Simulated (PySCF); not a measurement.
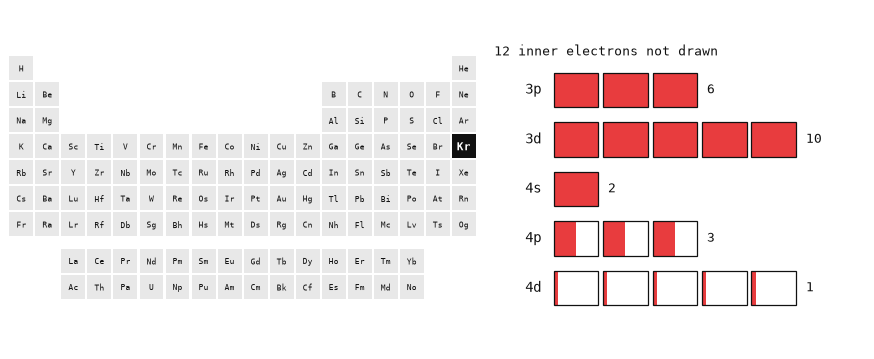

Figure 1. Left, the place of krypton in the periodic table; right, the outer shells of the nominal configuration: a box for each of the 2l + 1 orbitals, shaded by the share of the shell that is filled, with the electron count at the right.

**Atomic calculation for Kr²⁺**

Kr²⁺, configuration 1s2 2s2 2p6 3s2 3p6 3d10 4s2 4p3 4d1, multiplicity 5. Computed at this level: unrestricted LDA, def2-TZVPPD, non-relativistic, point nucleus (PySCF).

## The input
```python
from pyscf import gto, scf, dft, mp, cc
import basis_set_exchange as bse
mol = gto.M(atom="Kr 0 0 0", charge=2, spin=4, symmetry="D2h",
            basis=gto.basis.parse(bse.get_basis("def2-TZVPPD", elements=["Kr"], fmt="nwchem")))
mf = dft.UKS(mol, xc="LDA,VWN")
mf.irrep_nelec = {'Ag': (6, 6), 'B1g': (2, 1), 'B2g': (1, 1), 'B3g': (1, 1), 'B1u': (3, 2), 'B2u': (3, 2), 'B3u': (3, 2)}
mf.kernel()
```

The script is an equivalent of what the driver set up; the driver started from orbitals of its own, so the log can be shorter than this script's would be, and it computed the properties (radii, ⟨L²⟩, response) afterwards. It held the occupations shell by shell, which the script's counts by irreducible representation don't always enforce.

Hardware: 1 CPU thread, shared host.

## Output (extracts)
```
damping factor = 0
level_shift factor = 0
DIIS = <class 'pyscf.scf.diis.CDIIS'>
diis_start_cycle = 1
diis_space = 10
diis_damp = 0
SCF conv_tol = 1e-09
SCF conv_tol_grad = None
number electrons alpha = 19  beta = 15
XC functionals = LDA,VWN
    P. A. M. Dirac.,  Math. Proc. Cambridge Philos. Soc. 26, 376 (1930)
    F. Bloch.,  Z. Phys. 57, 545 (1929)
    S. H. Vosko, L. Wilk, and M. Nusair.,  Can. J. Phys. 58, 1200 (1980)
cycle= 1 E= -2748.02491529833  delta_E= -0.0137  |g|= 0.144  |ddm|= 0.19
cycle= 2 E= -2748.0257857611  delta_E= -0.00087  |g|=  0.1  |ddm|= 0.0779
cycle= 3 E= -2748.02672971266  delta_E= -0.000944  |g|= 0.00405  |ddm|= 0.0381
cycle= 4 E= -2748.02673398416  delta_E= -4.27e-06  |g|= 6.55e-05  |ddm|= 0.00457
cycle= 5 E= -2748.02673398638  delta_E= -2.22e-09  |g|= 5.73e-06  |ddm|= 9.89e-05
cycle= 6 E= -2748.02673398639  delta_E= -9.55e-12  |g|= 1.07e-07  |ddm|= 4.13e-06
converged SCF energy = -2748.02673398639  <S^2> = 6.0002675  2S+1 = 5.000107
```

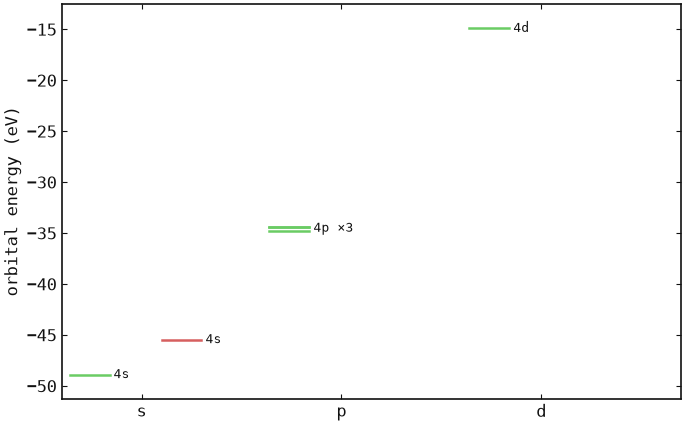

Figure 2. Orbital energies of the mean field, from the top down to −48.9 eV, by angular momentum, α spin at the left of each column and β at the right; ×n counts the orbitals under one label. Empty levels that the record names by l alone aren't drawn. The highest filled orbital is 4d α at −14.9 eV, the lowest empty one p β at −31.6 eV.

## Summary

- outcome: converged
- total energy: −2748.0267 hartree
- kinetic energy: 2746.4445 hartree
- ⟨S²⟩: 6.000
- ⟨L²⟩: 6.00
- SCF iterations: 6
- CPU time: 0.58 s (integrals apart)

## Notes

This is not the ground configuration of the species.
